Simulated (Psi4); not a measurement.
# Run report: CH5AlO, single-point calculation

The run: single-point calculation of CH5AlO, SMILES [CH3][AlH][OH]. Method and program: MN15/6-311++G(3df,3pd), RKS (Psi4 1.11).

The geometry comes from this level: PBE0-D4/def2-TZVP.

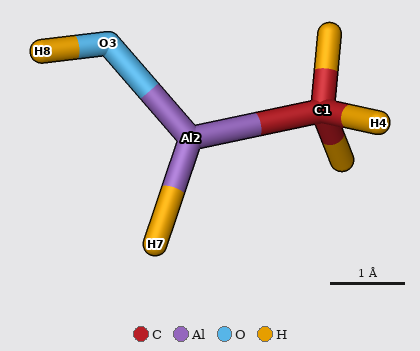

Figure 1. The structure as given in the input (stick view, seen at a tilt; atoms are numbered from 1 in the order of the input). Sticks mark near contacts. Bond lengths as drawn: Al–C 1.94 Å, Al–H 1.59 Å, Al–O 1.70 Å, C–H 1.09 Å and H–O 0.96 Å.

**Input (calc.inp)**
```
memory 1600 MB

molecule mol {
  0 1
  C     -0.777900     0.982200    -0.070900
  Al     0.579700    -0.394200    -0.239900
  O      0.544600    -1.676400     0.876800
  H     -0.325100     1.954500     0.149300
  H     -1.491400     0.755400     0.724300
  H     -1.335700     1.105000    -1.004800
  H      1.716800    -0.394500    -1.350200
  H      1.181200    -2.389100     0.859500
  units angstrom
  symmetry c1
}

set {
  basis                6-311++G(3df,3pd)
  puream               true
  scf_type             df
  dft_radial_points    99
  dft_spherical_points 590
}

result, w = energy("mn15", return_wfn=True)
```

Launch command:
```bash
psi4 -n 1 calc.inp calc.out
```

**Output**
```
Psi4 1.11 release

   => Loading Basis Set <=

    Name: 6-311++G(3DF,3PD)
    Role: ORBITAL
    Keyword: BASIS

         ---------------------------------------------------------
                                   SCF
                              RKS Reference
                        1 Threads,   1525 MiB Core
         ---------------------------------------------------------

  ==> Geometry <==

    Molecular point group: c1
    Full point group: C1

    Geometry (in Angstrom), charge = 0, multiplicity = 1:

       Center              X                  Y                   Z               Mass
    ------------   -----------------  -----------------  -----------------  -----------------
         C           -1.023853462084     1.392497261047    -0.172105450793    12.000000000000
         AL           0.333746537916     0.016097261047    -0.341105450793    26.981538530000
         O            0.298646537916    -1.266102738953     0.775594549207    15.994914619570
         H           -0.571053462084     2.364797261047     0.048094549207     1.007825032230
         H           -1.737353462084     1.165697261047     0.623094549207     1.007825032230
         H           -1.581653462084     1.515297261047    -1.106005450793     1.007825032230
         H            1.470846537916     0.015797261047    -1.451405450793     1.007825032230
         H            0.935246537916    -1.978802738953     0.758294549207     1.007825032230

  Running in c1 symmetry.

  Rotational constants: A =      0.82935  B =      0.19418  C =      0.16203 [cm^-1]
  Rotational constants: A =  24863.42602  B =   5821.29661  C =   4857.40620 [MHz]
  Nuclear repulsion =   98.976519589456259

  Charge       = 0
  Multiplicity = 1
  Electrons    = 32
  Nalpha       = 16
  Nbeta        = 16

  ==> Algorithm <==

  SCF Algorithm Type is DF.
  DIIS enabled.
  MOM disabled.
  Fractional occupation disabled.
  Guess Type is SAD.
  Energy threshold   = 1.00e-06
  Density threshold  = 1.00e-06
  Integral threshold = 1.00e-12

  ==> Primary Basis <==

  Basis Set: 6-311++G(3DF,3PD)
    Blend: 6-311++G(3DF,3PD)
    Number of shells: 83
    Number of basis functions: 215
    Number of Cartesian functions: 238
    Spherical Harmonics?: true
    Max angular momentum: 3

  ==> DFT Potential <==

   => LibXC <=

    Version 7.1.2

   => Composite Functional: MN15 <=

   MN15 Hybrid Meta-GGA Exchange-Correlation Functional

    Deriv               =              1
    GGA                 =           TRUE
    Meta                =           TRUE

    Exchange Hybrid     =           TRUE
    MP2 Hybrid          =          FALSE

   => Exchange Functionals <=

    1.0000   XC_HYB_MGGA_X_MN15

   => Exact (HF) Exchange <=

    0.4400               HF

   => Correlation Functionals <=

    1.0000   XC_MGGA_C_MN15

   => LibXC Density Thresholds  <==

    XC_MGGA_C_MN15:  1.00E-15
    XC_HYB_MGGA_X_MN15:  1.00E-15

   => Molecular Quadrature <=

    Radial Scheme          =       TREUTLER
    Pruning Scheme         =           NONE
    Nuclear Scheme         =       TREUTLER

    Blocking Scheme        =         OCTREE
    BS radius alpha        =              1
    Pruning alpha          =              1
    Radial Points          =             99
    Spherical Points       =            590
    Total Points           =         448047
    Total Blocks           =           3181
    Max Points             =            256
    Max Functions          =            203
    Weights Tolerance      =       1.00E-15

   => Loading Basis Set <=

    Name: (6-311++G(3DF,3PD) AUX)
    Role: JKFIT
    Keyword: DF_BASIS_SCF

  ==> Integral Setup <==

  DFHelper Memory: AOs need 0.202 GiB; user supplied 0.202 GiB.
  SCF_SUBTYPE=INCORE selected. In-core MEM_DF algorithm will be used.
  Using in-core AOs.

  ==> MemDFJK: Density-Fitted J/K Matrices <==

    J tasked:                   Yes
    K tasked:                   Yes
    wK tasked:                   No
    Memory [MiB]:               207
    Algorithm:                 Core
    Schwarz Cutoff:           1E-12
    Mask sparsity (%):       5.3780
    Fitting Condition:        1E-10

   => Auxiliary Basis Set <=

  Basis Set: (6-311++G(3DF,3PD) AUX)
    Blend: AUG-CC-PVTZ-JKFIT
    Number of shells: 172
    Number of basis functions: 584
    Number of Cartesian functions: 717
    Spherical Harmonics?: true
    Max angular momentum: 4

  Cached 16.7% of DFT collocation blocks in 0.819 [GiB].

  Minimum eigenvalue in the overlap matrix is 1.6020363382E-04.
  Reciprocal condition number of the overlap matrix is 1.4937269509E-05.
    Using symmetric orthogonalization.

  ==> Pre-Iterations <==

  SCF Guess: Superposition of Atomic Densities via on-the-fly atomic UHF (no occupation information).

   -------------------------
    Irrep   Nso     Nmo
   -------------------------
     A        215     215
   -------------------------
    Total     215     215
   -------------------------

  ==> Iterations <==

                           Total Energy        Delta E     RMS |[F,P]|

   @DF-RKS iter SAD:  -357.69154350860788   -3.57692e+02   0.00000e+00
   @DF-RKS iter   1:  -358.15721118193699   -4.65668e-01   5.12983e-03 DIIS/ADIIS
   @DF-RKS iter   2:  -357.73452564199653    4.22686e-01   6.80102e-03 DIIS/ADIIS
   @DF-RKS iter   3:  -358.63251288937670   -8.97987e-01   1.17189e-03 DIIS/ADIIS
   @DF-RKS iter   4:  -358.65440986999818   -2.18970e-02   3.40553e-04 DIIS/ADIIS
   @DF-RKS iter   5:  -358.65682896691419   -2.41910e-03   5.59884e-05 DIIS
   @DF-RKS iter   6:  -358.65687519476757   -4.62279e-05   1.28935e-05 DIIS
   @DF-RKS iter   7:  -358.65687747786882   -2.28310e-06   1.84315e-06 DIIS
   @DF-RKS iter   8:  -358.65687754263945   -6.47706e-08   3.75167e-07 DIIS
  Energy and wave function converged.

  ==> Post-Iterations <==

   Electrons on quadrature grid:
      Ntotal   =   32.0000005611 ; deviation = 5.611e-07

    Orbital Energies [Eh]
    ---------------------

    Doubly Occupied:

       1A    -55.209239     2A    -18.787370     3A    -10.010520
       4A     -4.035604     5A     -2.723971     6A     -2.716316
       7A     -2.714091     8A     -1.012574     9A     -0.721173
      10A     -0.542753    11A     -0.437181    12A     -0.432677
      13A     -0.416682    14A     -0.374744    15A     -0.369855
      16A     -0.319041

    Virtual:

      17A     -0.005335    18A      0.019559    19A      0.038508
      20A      0.059570    21A      0.072224    22A      0.075978
      23A      0.087396    24A      0.092722    25A      0.095543
      26A      0.110498    27A      0.115766    28A      0.124181
      29A      0.140354    30A      0.150319    31A      0.152373
      32A      0.178795    33A      0.192050    34A      0.193779
      35A      0.195906    36A      0.210622    37A      0.223000
      38A      0.241360    39A      0.255294    40A      0.271790
      41A      0.272435    42A      0.283661    43A      0.285708
      44A      0.311723    45A      0.324450    46A      0.340068
      47A      0.365011    48A      0.368417    49A      0.376202
      50A      0.397709    51A      0.417351    52A      0.421580
      53A      0.455824    54A      0.504163    55A      0.506632
      56A      0.518309    57A      0.549480    58A      0.558944
      59A      0.563555    60A      0.575109    61A      0.577636
      62A      0.592515    63A      0.619631    64A      0.632143
      65A      0.635281    66A      0.651924    67A      0.661803
      68A      0.681840    69A      0.707349    70A      0.724103
      71A      0.757375    72A      0.786844    73A      0.791139
      74A      0.803263    75A      0.820618    76A      0.859739
      77A      0.865137    78A      0.889192    79A      0.903708
      80A      0.916815    81A      0.956846    82A      0.958819
      83A      0.963403    84A      0.971050    85A      1.006098
      86A      1.015228    87A      1.025734    88A      1.056682
      89A      1.100609    90A      1.101811    91A      1.116370
      92A      1.139030    93A      1.142154    94A      1.169542
      95A      1.235047    96A      1.250700    97A      1.265408
      98A      1.328885    99A      1.423603   100A      1.486783
     101A      1.534238   102A      1.557136   103A      1.588162
     104A      1.776444   105A      1.784308   106A      1.810055
     107A      1.817962   108A      1.847141   109A      1.892659
     110A      1.985968   111A      2.022528   112A      2.061420
     113A      2.096005   114A      2.162531   115A      2.194705
     116A      2.244992   117A      2.320689   118A      2.358289
     119A      2.377868   120A      2.466024   121A      2.558992
     122A      2.573736   123A      2.604334   124A      2.610817
     125A      2.612797   126A      2.724686   127A      2.749259
     128A      2.768391   129A      2.839359   130A      2.855997
     131A      2.889832   132A      2.921349   133A      2.937835
     134A      2.986724   135A      3.022798   136A      3.027388
     137A      3.076384   138A      3.106909   139A      3.141766
     140A      3.171457   141A      3.195476   142A      3.224217
     143A      3.247427   144A      3.251130   145A      3.291027
     146A      3.384049   147A      3.404694   148A      3.452211
     149A      3.468605   150A      3.481085   151A      3.507896
     152A      3.509414   153A      3.665066   154A      3.708313
     155A      3.735991   156A      3.737509   157A      3.790165
     158A      3.902558   159A      4.060473   160A      4.100710
     161A      4.117423   162A      4.139580   163A      4.276066
     164A      4.543734   165A      4.546878   166A      4.582350
     167A      4.598409   168A      4.664620   169A      4.695017
     170A      4.826827   171A      4.861509   172A      4.971801
     173A      5.052124   174A      5.113850   175A      5.163317
     176A      5.173599   177A      5.205532   178A      5.285225
     179A      5.339829   180A      5.502091   181A      5.611382
     182A      6.235947   183A      6.267772   184A      6.469058
     185A      7.196103   186A      7.198352   187A      7.270218
     188A      7.491808   189A      7.512410   190A      7.765437
     191A      7.990980   192A      8.005001   193A      8.020812
     194A      8.081751   195A      8.117983   196A      8.126334
     197A      8.162830   198A      8.229324   199A      8.252190
     200A      8.287631   201A      8.311322   202A      8.668653
     203A      8.798842   204A      8.951448   205A      9.284074
     206A      9.301402   207A      9.329466   208A     13.880305
     209A     13.924507   210A     14.159638   211A     14.205658
     212A     14.645220   213A     24.857905   214A     48.020507
     215A    116.535563

    Final Occupation by Irrep:
              A
    DOCC [    16 ]
    NA   [    16 ]
    NB   [    16 ]

  @DF-RKS Final Energy:  -358.65687754263945

   => Energetics <=

    Nuclear Repulsion Energy =             98.9765195894562595
    One-Electron Energy =                -692.4627655899062120
    Two-Electron Energy =                 254.5585269065815908
    DFT Exchange-Correlation Energy =     -19.7291584487711233
    Empirical Dispersion Energy =           0.0000000000000000
    VV10 Nonlocal Energy =                  0.0000000000000000
    Total Energy =                       -358.6568775426393927

Computation Completed

Properties will be evaluated at   0.000000,   0.000000,   0.000000 [a0]

Properties computed using the SCF density matrix

 Multipole Moments:

 ------------------------------------------------------------------------------------
     Multipole            Electronic (a.u.)      Nuclear  (a.u.)        Total (a.u.)
 ------------------------------------------------------------------------------------

 L = 1.  Multiply by 2.5417464519 to convert [e a0] to [Debye]
 Dipole X            :          1.8772590           -1.6992621            0.1779969
 Dipole Y            :         -2.9049978            2.8690055           -0.0359923
 Dipole Z            :          0.5953847           -0.7373228           -0.1419381
 Magnitude           :                                                    0.2304881

 ------------------------------------------------------------------------------------

	total time  =         60 seconds =       1.00 minutes

    Psi4 run time: 0:00:59.69
```

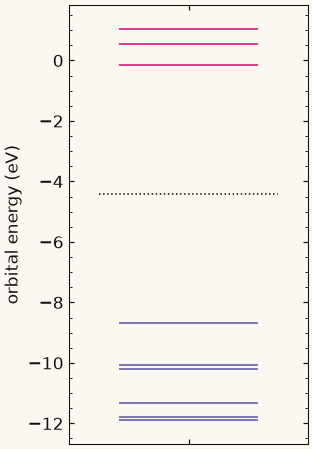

Figure 2. Orbital energies near the frontier; the dotted line parts filled from empty levels, and levels within 0.02 eV of each other stand side by side. Highest filled −8.68 eV, lowest empty −0.15 eV, 8.53 eV apart.

**Key numbers**

```csv
quantity,value
outcome,converged
total energy,−358.656878 hartree
basis functions,215
HOMO,−8.68 eV
LUMO,−0.15 eV
dipole moment,0.59 D
hardware,"1 thread of Intel Xeon (Sapphire Rapids), 16 GiB of memory available, shared host"
wall time,61 s
peak memory,1.3 GiB
```
